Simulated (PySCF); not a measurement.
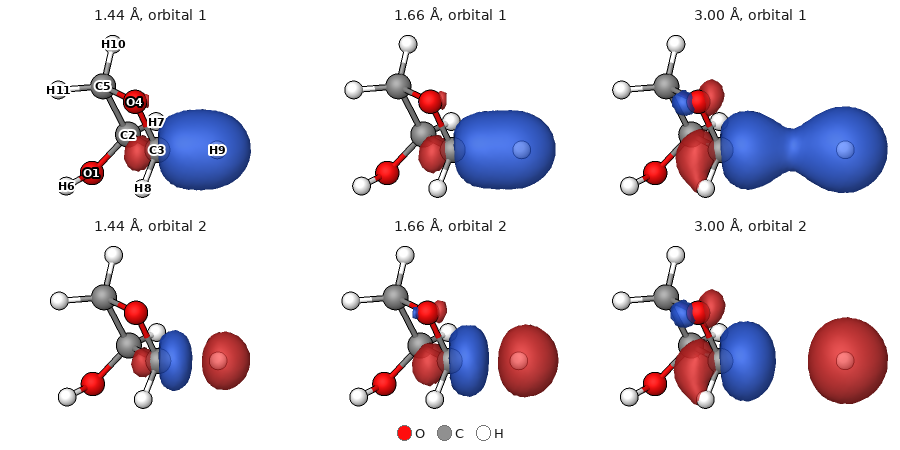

Figure 1: C₃H₆O₂, SMILES `OC1COC1`. Rigid stretch of the C3–H9 bond. The two CASSCF(2,2) natural orbitals nearest half filling (orbital 1 the more occupied).

Level of theory: 6-31G* basis (PySCF), at a geometry from GFN2-xTB. No frequency check shows the geometry to be a minimum.

The calculation's input:

```python
import numpy as np
from pyscf import gto, scf, mcscf

mol = gto.M(atom='''
O      1.77609    -0.00072     0.18214
C      0.54690    -0.00088    -0.46571
C     -0.50658     1.03686    -0.03430
O     -1.44917     0.00067     0.25252
C     -0.50786    -1.03657    -0.03320
H      1.63514     0.00521     1.13740
H      0.76898    -0.00207    -1.53324
H     -0.23916     1.60428     0.86363
H     -0.86586     1.71958    -0.80649
H     -0.86799    -1.71966    -0.80467
H     -0.24115    -1.60337     0.86533
''', basis='6-31g*', charge=0, spin=0, verbose=4)
# stretch the bond between atoms 3 and 9, from long to short, fragments rigid
a, b, move = 2, 8, [8]
xyz = mol.atom_coords(unit='Angstrom')
u = xyz[b] - xyz[a]
r0 = np.linalg.norm(u)
rows, last, dm_u = [], None, None
for r in [3.0, 2.35, 1.93, 1.66, 1.44, 1.28, 1.18, 1.07, 0.98]:
    new = xyz.copy()
    new[move] += u / r0 * (r - r0)
    m = mol.set_geom_(new, unit='Angstrom', inplace=False)
    rhf = scf.RHF(m).density_fit(auxbasis='def2-universal-jkfit').run()
    uhf = scf.UHF(m).density_fit(auxbasis='def2-universal-jkfit').newton()
    if dm_u is None:
        c = rhf.mo_coeff
        h = m.nelectron // 2 - 1
        ca, cb = c.copy(), c.copy()
        ca[:, h], cb[:, h] = (c[:, h] + c[:, h + 1]) / 2**.5, (c[:, h] - c[:, h + 1]) / 2**.5
        dm_u = np.array([x[:, :h + 1] @ x[:, :h + 1].T for x in (ca, cb)])
    uhf.kernel(dm0=dm_u)
    for _ in range(3):
        c, _, stable, _ = uhf.stability(return_status=True)
        if stable:
            break
        uhf.kernel(c, uhf.mo_occ)
    dm_u = uhf.make_rdm1()
    mc = mcscf.CASSCF(rhf, 2, 2)
    mc.natorb = True
    mc.fix_spin_(ss=0)
    guess = mcscf.addons.make_natural_orbitals(uhf)[1] if last is None else mcscf.project_init_guess(mc, last.mo_coeff, last.mol)
    mc.kernel(guess)
    last = mc
    act = slice(mc.ncore, mc.ncore + mc.ncas)
    print('r %.3f  RHF %.6f  UHF %.6f  <S^2> %.3f  CASSCF %.6f  occupations' % (r, rhf.e_tot, uhf.e_tot, uhf.spin_square()[0], mc.e_tot), mc.mo_occ[act].round(4))
    rows.append((new, rhf.e_tot, uhf.e_tot, uhf.spin_square()[0], mc.e_tot, mc.mo_occ[act], mc.mo_coeff[:, act], dm_u[0] - dm_u[1], rhf.converged and uhf.converged and mc.converged))
    np.savez('result.npz', **{k: [row[i] for row in rows] for i, k in enumerate('xyz rhf uhf s2 cas occ c spin ok'.split())})
```

Command:

```sh
OMP_NUM_THREADS=1 python input.py
```

The run took 3.9 min on 1 thread of Arm Neoverse V2, on a shared host, peak memory 0.4 GiB.

Q: How do the occupations change along the stretch?

A: 1.44 Å: 1.95 and 0.05; 1.66 Å: 1.90 and 0.10; 3.00 Å: 1.28 and 0.72. At the longest distance computed (3.00 Å) they are 1.28 and 0.72, and the effective number of unpaired electrons is 1.7.

Q: Where does the UHF solution part from RHF?

A: Between 1.44 Å (⟨S²⟩ = 0, the two coincide) and 1.66 Å (⟨S²⟩ = 0.07); at 3.00 Å ⟨S²⟩ is 0.99 and UHF lies 3.5 eV below RHF.

Q: How much energy does the stretch cost?

A: By CASSCF, 4.2 eV from the lowest point of the scan (1.07 Å) to 3.00 Å; RHF gives 7.3 eV from its own lowest point. The fragments aren't relaxed and dynamic correlation is missing, so this isn't a bond dissociation energy.
